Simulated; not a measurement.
**How many bands does the GW gap of MoTe2/MoTe2/MoTe2 (multilayer of trigonal-prismatic sheets) need?**

How do accuracy and time trade against each other in G0W0 on MoTe2/MoTe2/MoTe2 (multilayer of trigonal-prismatic sheets)?

Main program and level: unnamed code; G0W0 on PBEsol, plane waves, PAW.

## Step 1: Set-up

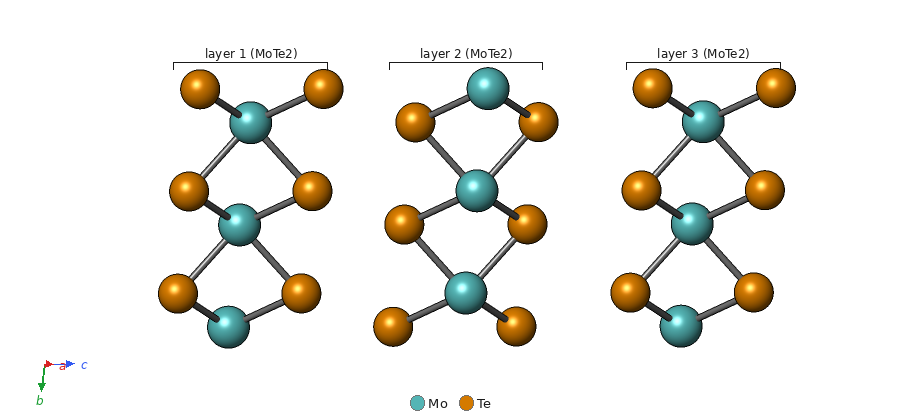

The cell as given, from the side, with the c axis across the page (molybdenum teal, tellurium orange). 1×3×1 cells are drawn.

The cell holds 9 atoms: 3 Mo and 6 Te. Cell: a = 3.437 Å, b = 3.437 Å, c = 57.100 Å, α = 90.0°, β = 90.0°, γ = 120.0°. Regions: layer 1 (MoTe2), 3 atoms (1 Mo and 2 Te); layer 2 (MoTe2), 3 atoms (1 Mo and 2 Te); layer 3 (MoTe2), 3 atoms (1 Mo and 2 Te). Vacuum lies along c.

The structure was relaxed with PBEsol-D3(BJ). The runs that relaxed it are not among those shown. Spin-orbit coupling is left out unless a step names it. The default PAW set here is soft_2. Its files were made with PBE. The Coulomb interaction is cut off across the vacuum.

## Step 2: 310 empty bands, screening to 38 eV

G0W0 replaces the xc potential by the self-energy, built once from these orbitals. Only a window of levels is corrected, while the sums run over the empty bands that the input names.

input.yaml

```yaml
crystal:
  lattice:
    - [3.4374752561, 0.0, 0.0]
    - [-1.7187376281, 2.9769408967, 0.0]
    - [0.0, 0.0, 57.1]
  atoms:
    - { symbol: Mo, position: [0.3333333333, 0.6666666667, 0.3832689215] }
    - { symbol: Te, position: [0.6666666667, 0.3333333333, 0.4151172609] }
    - { symbol: Te, position: [0.6666666667, 0.3333333333, 0.3514869181] }
    - { symbol: Mo, position: [0.6666666667, 0.3333333333, 0.5] }
    - { symbol: Te, position: [0.3333333333, 0.6666666667, 0.5317733712] }
    - { symbol: Te, position: [0.3333333333, 0.6666666667, 0.4682266288] }
    - { symbol: Mo, position: [0.3333333333, 0.6666666667, 0.6167310785] }
    - { symbol: Te, position: [0.6666666667, 0.3333333333, 0.6485130819] }
    - { symbol: Te, position: [0.6666666667, 0.3333333333, 0.5848827391] }
  periodic: [true, true, false]
kpoints:
  mp_grid: { grid: [9, 9, 1] }
hamiltonian:
  xc: pbesol
scf:
  occupations: { method: fixed }
gw:
  n_empty_bands: 310
  ecut_chi: 38
  qp_bands: [v3, c3]
  qp_kpoints: band_edges
  screening: { model: contour_deformation }
```

The run is started by

```
$ dft run input.yaml --threads 3 --pin off --max-ram 92160MiB --backend cuda --events-out ev --progress --plain --runs-dir out --devices 1 --max-vram 13GiB
```

Numbers of over 12 decimals in the logs are rounded to 6 here.

What it wrote:

```text
GPUs: using 1 of 1 available (devices: 1).
Engine: dft, x86_64-unknown-linux-gnu
Pseudopotentials: kind: paw
Pseudopotential: Mo, paw, valence charge 14, recommended cutoff 420 eV (normal), Mo.paw
Pseudopotential: Te, paw, valence charge 16, recommended cutoff 420 eV (normal), Te.paw
Functional definition: PBEsol
  exchange = pbesol_x
  correlation = pbesol_c
device memory: the entry about to start is reckoned to put 5.5 GiB on a device that reports 32.5 GiB free (of which the cap on the GPU budget leaves the run 13.0 GiB)
GPU FFT provider: cuFFT
GPU libraries: cuBLAS 13.8.2, cuFFT 12.4.0, cuSOLVER 12.3.4
Crystal: 9 atoms, lattice volume = 584.313 Å³
Basis set: ecut = 420 eV, 11351 PW (Γ)
Bands: 83, of which v1, the nominal top of the filled ones, is band 69 counted from 1 (68 counted from 0)
Symmetry: 12 space group operations
Space group: P-6m2 (ITA 187), of the structure as read, at distance tolerance 8.4e-5 Å
k-points: 12 of 81 (time reversal used)
Non-local potential: Mo, projectors of the file, l = 0: 3, l = 1: 2, l = 2: 2, l = 3: 1
Non-local potential: Te, projectors of the file, l = 0: 2, l = 1: 2, l = 2: 2, l = 3: 2
PAW form: soft (Blöchl's): semilocal exchange-correlation on the pseudo side does not see the compensation charge
PAW frozen core: Mo, regenerated for the run's functional, and the local potential with it (the file was generated under x = pbe(κ = 0.804, μ = 0.219515), c = pbe(β = 0.066725))
PAW frozen core: Te, regenerated for the run's functional, and the local potential with it (the file was generated under x = pbe(κ = 0.804, μ = 0.219515), c = pbe(β = 0.066725))
PAW one-centre angular grid: Mo, 590 points (default); XC on 64 Gauss nodes
PAW one-centre angular grid: Te, 590 points (default); XC on 64 Gauss nodes
Initial density: superposition of atomic densities (neutral atoms: chi_scale 0, normalization atom), corrected by the library's trained network
Initial wavefunctions: pseudopotential atomic-orbital guess
GPU buffer pool allocated for 221184 grid points (all kernels)
GPU transforms: local potential and band sums: pruned to the plane-wave sphere, on 24×24×384
Functional: x = pbesol(κ = 0.804, μ = 0.123457), c = pbesol(β = 0.046)
SCF iter   1: F=—  HF=-56103.864624 eV  |F-HF|=—  |Δ(HF+E_count)|=         —  Δρ=3.74e-3  dr2=1.72e-1  ethr=1.77e-3  ⟨swp⟩=7.6  Hψ=4573  notcnv=0  defer=136
preconditioner: auto → Resta (q_TF=auto, 2.145 Å⁻¹)  ε∞=3.3  [insulator: Δε(μ)=0.606 eV  Ē_g=7.485 eV  n_scr=80 (ndim 8)  ℏωp=11.3 eV  f_vac=0.636  ε∞_Penn≈3.3  vacuum switching on, ρ_ref=4.1e-3 e/Å³]
SCF iter   2: F=—  HF=-56103.875151 eV  |F-HF|=—  |Δ(HF+E_count)|=   1.05e-2  Δρ=2.72e-3  dr2=3.57e-1  ethr=1.25e-4  ⟨swp⟩=4.3  Hψ=1863  notcnv=0  defer=144
SCF iter   3: F=—  HF=-56103.853293 eV  |F-HF|=—  |Δ(HF+E_count)|=   2.19e-2  Δρ=1.39e-3  dr2=2.15e-2  ethr=1.25e-4  ⟨swp⟩=3.8  Hψ=1405  notcnv=0  defer=144
SCF iter   4: F=—  HF=-56103.855892 eV  |F-HF|=—  |Δ(HF+E_count)|=   2.60e-3  Δρ=1.06e-3  dr2=2.19e-2  ethr=1.56e-5  ⟨swp⟩=3.9  Hψ=1674  notcnv=0  defer=144
SCF iter   5: F=—  HF=-56103.854202 eV  |F-HF|=—  |Δ(HF+E_count)|=   1.69e-3  Δρ=2.13e-4  dr2=1.90e-4  ethr=1.56e-5  ⟨swp⟩=3.0  Hψ=1279  notcnv=0  defer=144
SCF iter   6: F=—  HF=-56103.854222 eV  |F-HF|=—  |Δ(HF+E_count)|=   1.98e-5  Δρ=1.11e-4  dr2=2.40e-4  ethr=1.37e-7  ⟨swp⟩=4.0  Hψ=2340  notcnv=0  defer=142
SCF iter   7: F=—  HF=-56103.854206 eV  |F-HF|=—  |Δ(HF+E_count)|=   1.65e-5  Δρ=5.94e-5  dr2=5.56e-5  ethr=1.37e-7  ⟨swp⟩=2.8  Hψ=1287  notcnv=0  defer=142
SCF iter   8: F=—  HF=-56103.854199 eV  |F-HF|=—  |Δ(HF+E_count)|=   6.37e-6  Δρ=2.34e-5  dr2=3.79e-6  ethr=4.03e-8  ⟨swp⟩=2.8  Hψ=1400  notcnv=0  defer=134
SCF iter   9: F=—  HF=-56103.854202 eV  |F-HF|=—  |Δ(HF+E_count)|=   2.83e-6  Δρ=6.05e-6  dr2=3.51e-7  ethr=2.75e-9  ⟨swp⟩=3.2  Hψ=2002  notcnv=0  defer=133
SCF iter  10: F=-56103.854202 eV  HF=-56103.854202 eV  |F-HF|=7.20e-9  |Δ(HF+E_count)|=   2.61e-7  Δρ=1.80e-6  dr2=5.27e-8  ethr=7.25e-11  ⟨swp⟩=24.3  Hψ=6360  notcnv=0
SCF 1 converged in 10 iterations: F = -56103.854202 eV  dr2 = 5.27e-8
  greatest PAW one-centre occupation: 0.999 electrons in one spin orbital (limit 2), on the Mo atom at site 3 (counted from 0), in its partial waves of l = 0
device memory: the entry about to start is reckoned to put 6.4 GiB (of the 6.6 GiB reckoned in all, the device holds 0.2 GiB already) on a device that reports 31.4 GiB free (of which the cap on the GPU budget leaves the run 12.8 GiB)
NSCF: frozen V_eff on 12 k-points
the band table was solved once the SCF had ended and its energy, with any forces and stress, was formed, with the checks that follow a solve (5573 applications of the Hamiltonian). They found nothing against the state; the energy, forces and stress were not computed again (output.eigenvalues in the input reference)
device memory: the entry about to start is reckoned to put 8.0 GiB on a device that reports 29.5 GiB free (of which the cap on the GPU budget leaves the run 13.0 GiB)
NSCF: frozen V_eff on 12 k-points
G₀W₀ screening: q 1/12
[... further progress lines ...]
device memory: the entry about to start is reckoned to put 1.5 GiB on a device that reports 40.2 GiB free (of which the cap on the GPU budget leaves the run 13.0 GiB)
NSCF: frozen V_eff on 1 k-points
SCF converged after 10 iterations
Free energy (F): -56103.854202 eV
Harris-Foulkes:  -56103.854202 eV  (|F-HF|=7.20e-9)
Internal energy: -56103.854202 eV  (E = F + TS)
E sigma→0 (E₀):  -56103.854202 eV
Fermi energy:    -4.579937 eV
--- Per-component energies (eV) ---
  E_band       = -4089.814937
  E_kinetic    = 2424.912052
  E_local      = -1312230.003016  (includes V_loc(G=0)·N_el)
  E_nonlocal   = -1408.320625
  E_hartree    = 655582.773613
  E_xc         = -1294.711355
  E_vxc        = -1320.125309  (∫ρ·V_xc dr)
  E_paw        = -36943.346770  (= ΣΔE_a)
  E_vpaw       = -2721.596128  (= ΣTr[D̂ρ^β])
  E_aug_tail   = -0.000976  (compensation charges beyond the density's cutoff)
  E_ewald      = 637761.966084
  E_core_change = 2.876789  (= ΣΔE_core)
  E_smearing   = -0.000000  (= −TS)
  E_closure    = 0.000000  (closes the sum)
  Σ components = -56103.854202   (vs F -56103.854202, Δ=0.00e0)
--- Band table (eV; the first three rows and the last of 12) ---
  k-point 0: bands = [... 65 lower, -5.6306, -5.6306, -4.5823, -4.5799, -1.6298 (-1.6298°), -1.6298 (-1.6298°), -1.5639 (-1.5639°), -1.5639 (-1.5639°), ... 10 higher]
  k-point 1: bands = [... 65 lower, -5.6041, -5.6019, -4.7783, -4.6225, -2.2123, -2.1976, -2.1213, -2.1190, ... 10 higher]
  k-point 2: bands = [... 65 lower, -5.8208, -5.7953, -5.5351, -5.4125, -3.2787, -3.1327, -2.9172, -2.6213, ... 10 higher]
  k-point 11: bands = [... 65 lower, -6.6096, -5.0980, -4.9504, -4.7832, -3.6888, -3.5556, -3.5530, -3.5405, ... 10 higher]
  ° read free of the cell's end (the report's vacuum.weakly_bound_levels)
--- G₀W₀: contour deformation, 7 samples at zero and on the imaginary axis and 2 off it, 81 q-points, 310 empty bands' worth ---
  eigenvalues of the whole cell's RPA ε∞ on this k-mesh (on a slab, of 1 + 4πα/V) = 1.3254, 8.0088, 8.0088; static W/v taken at q = 0 is 0.244990
  gw.qp_kpoints: band_edges: 11 of 12 stored k-points solved, in 1 pass; an edge of the gap read off the rows below is read off those points alone
    valence top: of the k-points left out ik 2 came nearest to being solved in a further pass, in band 69 (counted from 1, as in the quasiparticle table): it holds the edge there only if its correction is more favourable than any solved in that band by at least 0.815 eV; those differ by 0.245 eV
    conduction bottom: of the k-points left out ik 2 came nearest to being solved in a further pass, in band 70 (counted from 1, as in the quasiparticle table): it holds the edge there only if its correction is more favourable than any solved in that band by at least 0.617 eV; those differ by 0.241 eV
    ik  band        ε_KS         Σx   Σc(E_QP)       V_xc       Z   E_QP_lin       E_QP  E_QP is
     0    67     -5.6306   -19.9598     1.3749   -19.2585  0.7311    -4.9658    -4.9570  root
     0    68     -4.5823   -17.4112     1.0450   -16.8230  0.7559    -4.1287    -4.1255  root
     0    69     -4.5799   -18.4991     0.7744   -18.3335  0.7421    -3.9763    -3.9712  root
     0    70     -1.6298   -12.7180    -3.4727   -17.0530  0.7361    -0.7440    -0.7676  root
     0    71     -1.6298   -12.7180    -3.4727   -17.0530  0.7361    -0.7440    -0.7676  root
     0    72     -1.5639   -12.7126    -3.5182   -17.0827  0.7303    -0.6883    -0.7119  root
     1    67     -5.6019   -17.9692     1.4408   -16.9510  0.7338    -5.1833    -5.1794  root
     1    68     -4.7783   -18.2931     0.9342   -17.9243  0.7442    -4.2176    -4.2128  root
     1    69     -4.6225   -17.1605     1.1344   -16.4455  0.7614    -4.2058    -4.2031  root
     1    70     -2.2123   -12.9951    -3.5020   -17.3565  0.7326    -1.3286    -1.3529  root
     1    71     -2.1976   -13.0587    -3.4725   -17.4293  0.7416    -1.2710    -1.2995  root
     1    72     -2.1213   -12.6868    -3.5353   -17.0677  0.7233    -1.2484    -1.2757  root
     3    67     -5.4937   -17.8859     1.5246   -16.8010  0.7386    -5.0586    -5.0540  root
     3    68     -5.3686   -18.1292     1.4348   -17.1623  0.7349    -4.9053    -4.9006  root
     3    69     -5.2901   -18.3028     1.3523   -17.4584  0.7373    -4.7872    -4.7821  root
     3    70     -3.5205   -14.1387    -3.4435   -18.4880  0.7294    -2.5856    -2.6148  root
     3    71     -3.3250   -13.9385    -3.5510   -18.3903  0.7247    -2.3909    -2.4241  root
     3    72     -3.1267   -14.5491    -3.3355   -18.8046  0.7264    -2.1749    -2.2067  root
     4    67     -5.2526   -16.6661     1.4432   -15.5516  0.7556    -4.9261    -4.9238  root
     4    68     -5.0402   -16.9197     1.3455   -15.9392  0.7530    -4.6779    -4.6753  root
     4    69     -4.8785   -17.1603     1.2492   -16.3295  0.7567    -4.4630    -4.4600  root
     4    70     -3.2659   -16.0733    -3.6008   -20.7166  0.7130    -2.1779    -2.2234  root
     4    71     -3.2240   -14.5935    -3.8002   -19.3408  0.7174    -2.2390    -2.2769  root
     4    72     -3.2114   -15.9183    -3.6057   -20.5575  0.7103    -2.1297    -2.1778  root
[...]
10    71     -3.4361   -13.5417    -3.2840   -17.6845  0.7397    -2.5535    -2.5772  root
    10    72     -3.3012   -14.4791    -3.5165   -18.9271  0.7234    -2.3349    -2.3697  root
    11    67     -5.0980   -17.5778     0.7845   -17.3217  0.7257    -4.5745    -4.5696  root
    11    68     -4.9504   -17.8139     0.6824   -17.6873  0.7231    -4.3998    -4.3946  root
    11    69     -4.7832   -18.2280     0.5853   -18.2694  0.7255    -4.1620    -4.1565  root
    11    70     -3.6888   -12.8765    -3.1065   -16.7843  0.7494    -2.8705    -2.8875  root
    11    71     -3.5556   -15.4348    -3.4558   -19.8781  0.7238    -2.5336    -2.5681  root
    11    72     -3.5530   -15.3842    -3.4843   -19.8575  0.7172    -2.5265    -2.5640  root
```

It took 1.7 min on 1 × NVIDIA H100 80GB HBM3 (shared by 6 runs) with 3 threads of AMD EPYC 7R13 (Zen 3), shared host; peak memory 2.5 GiB.

This step gave:

```yaml
bands_summed: 379
plane_waves_in_the_screening_matrix: 315
q_points_in_the_mesh: 81
g0w0_gap_on_the_mesh: 0.8772 eV
k_of_the_valence_top: 0, 0, 0
k_of_the_conduction_bottom: 0.2222, 0.2222, 0
starting_gap_on_the_mesh: 0.6415 eV
z_at_the_valence_top: 0.7421
z_at_the_conduction_bottom: 0.7394
least_direct_g0w0_gap_on_the_computed_points: 1.269 eV
```

The gap on the mesh goes from 0.64 eV to 0.88 eV, a correction of +0.24 eV. Between the two edge states, bare exchange in place of the xc potential would open the gap by 3.98 eV, and correlation takes back 3.75 eV.

## Step 3: 777 empty bands, screening to 70 eV

Bands and screening cutoff are moved together, since each hides the error of the other.

input.yaml: that of step 2 with these lines changed.

```diff
@@ -22,5 +22,6 @@
   occupations: { method: fixed }
+  convergence: { dr2_threshold: 1.0e-10 }
 gw:
-  n_empty_bands: 310
-  ecut_chi: 38
+  n_empty_bands: 777
+  ecut_chi: 70.0
   qp_bands: [v3, c3]
```

What it wrote:

```text
GPUs: using 1 of 1 available (devices: 1).
[...]
GPU FFT provider: cuFFT
GPU libraries: cuBLAS 13.8.2, cuFFT 12.4.0, cuSOLVER 12.3.4
Crystal: 9 atoms, lattice volume = 584.313 Å³
Basis set: ecut = 420 eV, 11351 PW (Γ)
Bands: 83, of which v1, the nominal top of the filled ones, is band 69 counted from 1 (68 counted from 0)
[... 1 set-up line as in the run before ...]
[...]
k-points: 12 of 81 (time reversal used)
[...]
GPU buffer pool allocated for 221184 grid points (all kernels)
[...]
SCF iter   1: F=—  HF=-56103.864624 eV  |F-HF|=—  |Δ(HF+E_count)|=         —  Δρ=3.74e-3  dr2=1.72e-1  ethr=1.77e-3  ⟨swp⟩=7.6  Hψ=4573  notcnv=0  defer=136
[...]
SCF iter  15: F=-56103.854202 eV  HF=-56103.854202 eV  |F-HF|=1.27e-9  |Δ(HF+E_count)|=  9.24e-10  Δρ=3.40e-8  dr2=2.80e-11  ethr=1.00e-12  ⟨swp⟩=23.0  Hψ=6661  notcnv=0
SCF 1 converged in 15 iterations: F = -56103.854202 eV  dr2 = 2.80e-11
[...]
NSCF: frozen V_eff on 12 k-points
[...]
WARN: eigensolver did not converge (k=9): 2 band(s) unlocked after 6 eigensolves, warm-restarted (20 sweeps on the last) at ethr=1.34e-11 eV (storage-precision floor; scheduled 1.00e-12 eV) (lowest unlocked band 849, counted from 0; max residual 1.23e-3 eV among the unlocked bands, 1.23e-3 eV over every band; other slots of this pass that fall short are told together in one closing line; warning suppressed until the next SCF loop or pass starts)
G₀W₀ screening: q 1/12
[... further progress lines ...]
[...]
SCF converged after 15 iterations
[...]
0    67     -5.6300   -19.9598     0.9990   -19.2585  0.7233    -5.3342    -5.3323  root
     0    68     -4.5816   -17.4112     0.6570   -16.8230  0.7490    -4.5129    -4.5128  root
     0    69     -4.5793   -18.4991     0.3908   -18.3335  0.7343    -4.3549    -4.3541  root
     0    70     -1.6292   -12.7180    -3.8662   -17.0530  0.7274    -1.1538    -1.1605  root
     0    71     -1.6292   -12.7180    -3.8662   -17.0530  0.7274    -1.1538    -1.1605  root
     0    72     -1.5632   -12.7126    -3.9115   -17.0827  0.7215    -1.0978    -1.1046  root
     1    67     -5.6013   -17.9693     1.1026   -16.9510  0.7268    -5.5171    -5.5169  root
     1    68     -4.7776   -18.2930     0.5544   -17.9243  0.7366    -4.5926    -4.5920  root
[...]
9    67     -5.3998   -18.2032     0.8620   -17.5474  0.7147    -5.1946    -5.1935  root *
     9    68     -5.2769   -18.3104     0.8191   -17.6899  0.7142    -5.0793    -5.0783  root *
     9    69     -5.1712   -18.3959     0.7717   -17.8324  0.7199    -4.9640    -4.9630  root *
     9    70     -3.9378   -13.9023    -3.2898   -17.7203  0.7321    -3.4032    -3.4097  root *
     9    71     -3.6248   -13.8090    -3.4423   -17.7945  0.7300    -3.0737    -3.0817  root *
     9    72     -3.1699   -13.6838    -3.7209   -17.9556  0.7227    -2.6083    -2.6191  root *
[...]
11    69     -4.7826   -18.2280     0.2430   -18.2694  0.7177    -4.4995    -4.4982  root
    11    70     -3.6881   -12.8764    -3.4007   -16.7842  0.7434    -3.1750    -3.1810  root
    11    71     -3.5549   -15.4348    -3.8059   -19.8781  0.7148    -2.9049    -2.9177  root
    11    72     -3.5523   -15.3841    -3.8284   -19.8574  0.7085    -2.8936    -2.9074  root
[key lines of the parts left out:]
Free energy (F): -56103.854202 eV
Fermi energy:    -4.579284 eV
```

It took 4.6 min on 1 × NVIDIA H100 80GB HBM3 (shared by 6 runs) with 3 threads; peak memory 4.9 GiB; 8.1 min of CPU time.

Numbers from this step:

```
bands summed                                 : 846
plane waves in the screening matrix          : 803
q-points in the mesh                         : 81
G0W0 gap on the mesh                         : 0.9444 eV
k of the valence top                         : 0, 0, 0
k of the conduction bottom                   : 0.2222, 0.2222, 0
starting gap on the mesh                     : 0.6415 eV
Z at the valence top                         : 0.7343
Z at the conduction bottom                   : 0.7321
least direct G0W0 gap on the computed points : 1.317 eV
```

Against the run with 9×9×1 mesh, 310 empty bands, screening to 38 eV, the gap moves by +0.07 eV.

## Step 4: The runs together

Times are wall times on 1 × NVIDIA H100 80GB HBM3 (shared by 6 runs) with 3 threads of AMD EPYC 7R13 (Zen 3), shared host, good to a factor of about two.

| mesh | files | frequency | bands summed | cutoff (eV) | start (eV) | G0W0 (eV) | time | host memory (GiB) |
| --- | --- | --- | --- | --- | --- | --- | --- | --- |
| 9×9×1 | default PAW | contour deformation | 379 | 38 | 0.642 | 0.877 | 1.7 min | 2.5 |
| 9×9×1 | default PAW | contour deformation | 846 | 70 | 0.641 | 0.944 | 4.6 min | 4.9 |

The parts of the quasiparticle energy at the two band edges (eV; QP = start + Σx + Σc − Vxc):

| run | edge | start | Σx | Σc | Vxc | Z | QP |
| --- | --- | --- | --- | --- | --- | --- | --- |
| 379 bands | valence top | -4.58 | -18.50 | 0.77 | -18.33 | 0.74 | -3.97 |
| 379 bands | conduction bottom | -3.94 | -13.90 | -2.97 | -17.72 | 0.74 | -3.09 |
| 846 bands | valence top | -4.58 | -18.50 | 0.39 | -18.33 | 0.73 | -4.35 |
| 846 bands | conduction bottom | -3.94 | -13.90 | -3.29 | -17.72 | 0.73 | -3.41 |

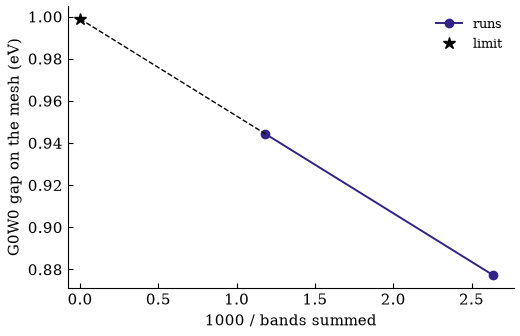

The gap against one over the number of bands; the dashed line carries the two highest rungs to the limit.

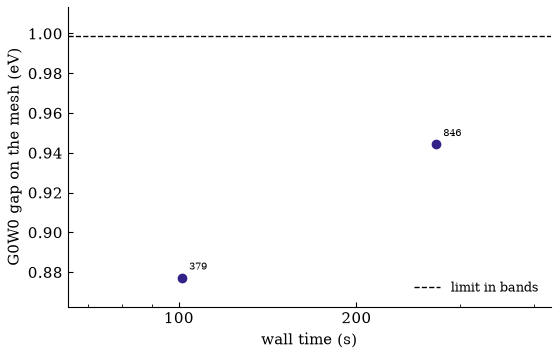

Result against wall time.

## Step 5: Results

```
379 bands, 38 eV                    : 0.877 eV
846 bands, 70 eV                    : 0.944 eV
estimated limit in bands and cutoff : 1.00 eV
mesh and start                      : 9×9×1, PBEsol
```

A line in one over the bands through the two rungs gives 1.00 eV, +0.05 eV from the top rung; with two points alone it is an unchecked estimate. The rungs stand 0.12 eV (379 bands) and 0.05 eV (846 bands) from it. From 379 to 846 bands the gap moves by +0.07 eV while the time grows 2.7-fold. Σc changes by −0.38 eV at the valence top and −0.32 eV at the conduction bottom, so the levels themselves move more than the gap between them. The 9×9×1 mesh misses a band edge: over a band path and its finer mesh (run apart) the PBEsol gap is 0.53 eV, so the G0W0 gap over the zone may lie about 0.11 eV below its value on the mesh. The mesh in the plane is coarse for a sheet; gap and any exciton binding can still move on denser ones. The many-body steps are scalar-relativistic: spin-orbit coupling is not in them.

[Paths, hosts, dates, memory and timing lines, banners, echoed tables and standing remarks are left out of the program output.]

[Logs are printed without paths, hosts, clocks, repeated set-up lines and the standing remarks that a program may print on its own settings, such as how far it seeks lower states.]

[Runs of the session that timed out or met a known fault of the program may be left out.]

[Cells called generated may have been cut or substituted from an entry of the Crystallography Open Database or the Materials Project.]

[Hosts, paths, dates, database ids (printed as entryN), source tags and the programs' standing remarks are cut or masked in the printed files.]
